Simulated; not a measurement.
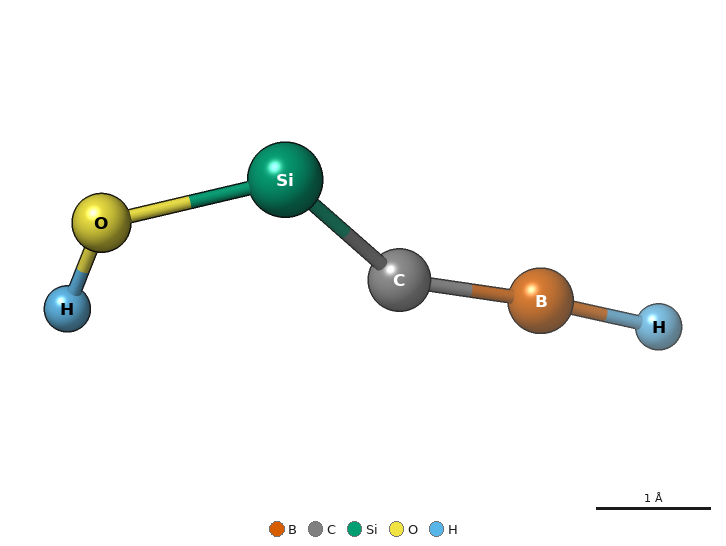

Depth is shown by fading: the farther an atom, the more it takes the colour of the background. State: neutral, doublet. The geometry was computed by an optimisation with PBE-D4/def2-SVP. No frequency run is at hand to confirm it as a minimum. Masses are those of the most abundant isotopes; constants are for the rigid equilibrium geometry.

Question: Classify the rotor and give the rotational constants (cm⁻¹).

Answer: An asymmetric top (Cs): A = 1.38, B = 0.105, C = 0.0977 cm⁻¹. Ray's parameter κ is −0.99, close to the prolate limit.

Run time: the run behind this (6 atoms in its input) took 34 s (wall time) on 2 threads of Intel Xeon at 2.5 GHz. The host was shared with other jobs. The program was a development build.
